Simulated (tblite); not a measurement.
Energy and gradient calculation of C3H4B (charge +1)

- system: C3H4B, charge +1
- method: IPEA1-xTB, U-SCC (tblite 0.8.0)

The geometry is that of the parent species in another charge or spin state. The geometry comes from this level: GFN2-xTB.

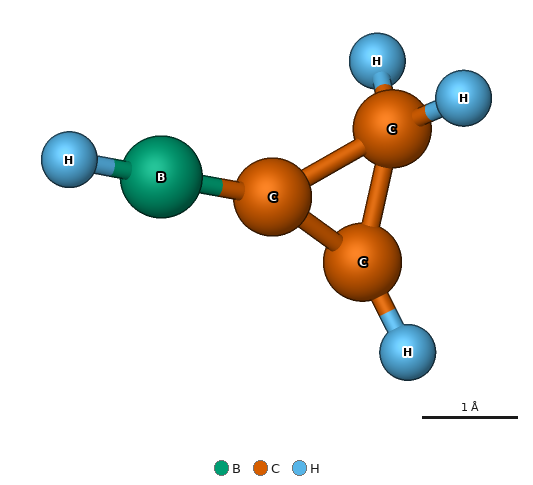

Figure 1. The structure as given in the input (ball-and-stick view, seen at a tilt). Bond lengths as drawn: B–C 1.39 Å, B–H 1.14 Å, C–C 1.38 to 1.55 Å and C–H 1.06 to 1.09 Å.

### Key numbers

- outcome: converged
- total energy: −10.372805 hartree
- basis functions: 28
- largest force: 2.748 eV/Å
- HOMO: −17.90 eV
- LUMO: −15.27 eV
- hardware: 1 thread of Intel Xeon @ 2.70GHz, 189 GiB of memory available, shared host
- peak memory: 0.068 GiB

### Input file (xtb_job.py)
```python
"""IPEA1-xTB energy and gradient"""
import json
import numpy as np
from tblite.interface import Calculator

symbols = ["B", "C", "C", "C", "H", "H", "H", "H"]
numbers = np.array([5, 6, 6, 6, 1, 1, 1, 1])
positions = np.array([
    [-0.475960, 1.387730, -1.068140],
    [-0.132880, 0.460670, -0.096780],
    [0.174350, -0.028080, 1.161890],
    [0.130350, -1.045740, 0.125430],
    [-0.762600, 2.148100, -1.874400],
    [0.761810, 0.254320, 2.001220],
    [-0.731740, -1.700300, 0.048480],
    [1.036670, -1.476690, -0.297700],
]) / 0.529177210903  # angstrom to bohr

xtb = Calculator("IPEA1-xTB", numbers, positions, charge=1, uhf=0)
xtb.set("verbosity", 0)
xtb.set("accuracy", 0.1)
xtb.add("spin-polarization", 1.0)
res = xtb.singlepoint()

print(f"Energy: {res.get('energy'):.8f} Eh")
eps = np.atleast_2d(res.get("orbital-energies")) * 27.211386
occ = np.atleast_2d(res.get("orbital-occupations"))
filled = occ.sum(axis=0) if eps.shape[0] == 1 else occ[0]
homo = np.nonzero(filled > 0.5)[0].max()
print(f"HOMO {eps[0, homo]:.4f} eV")
if homo + 1 < eps.shape[1]:
    print(f"LUMO {eps[0, homo + 1]:.4f} eV, gap {eps[0, homo + 1] - eps[0, homo]:.4f} eV")
mu = res.get("dipole") * 2.541746
print(f"Dipole moment: {np.linalg.norm(mu):.4f} D, components " + " ".join(f"{c:.4f}" for c in mu))
q = res.get("charges")
g = res.get("gradient")
print("atom     charge      dE/dx        dE/dy        dE/dz   (Eh/bohr)")
for i, s in enumerate(symbols):
    print(f"{s:<2}{i + 1:<3} {q[i]:9.4f} {g[i, 0]:12.7f} {g[i, 1]:12.7f} {g[i, 2]:12.7f}")
print(f"gradient norm {np.linalg.norm(g):.6f} Eh/bohr")
out = {k: np.asarray(res.get(k)).tolist() for k in ("energy", "gradient", "charges", "dipole", "orbital-energies", "orbital-occupations")}
out.update(symbols=symbols, positions=(positions * 0.529177210903).tolist())
json.dump(out, open("results.json", "w"))
```

Launched with:
```bash
python xtb_job.py
```

### Output
```
Energy: -10.37280452 Eh
HOMO -17.9000 eV
LUMO -15.2701 eV, gap 2.6299 eV
Dipole moment: 0.8901 D, components 0.1753 0.8040 0.3393
atom     charge      dE/dx        dE/dy        dE/dz   (Eh/bohr)
B 1      0.1851    0.0028930   -0.0066116    0.0008680
C 2      0.0383   -0.0010136    0.0036413   -0.0361051
C 3      0.1326   -0.0218426    0.0021276    0.0487356
C 4      0.0408    0.0048909    0.0180452   -0.0073184
H 5      0.1345    0.0037034   -0.0101952    0.0130239
H 6      0.1952    0.0110127   -0.0026990   -0.0124151
H 7      0.1351   -0.0000409   -0.0014966   -0.0009725
H 8      0.1384    0.0003973   -0.0028117   -0.0058163
gradient norm 0.072427 Eh/bohr
```

The tblite run behind this (8 atoms in its input) took 0.16 s on one thread of Intel Xeon at 2.7 GHz. The machine was shared with other jobs, which can slow a run.
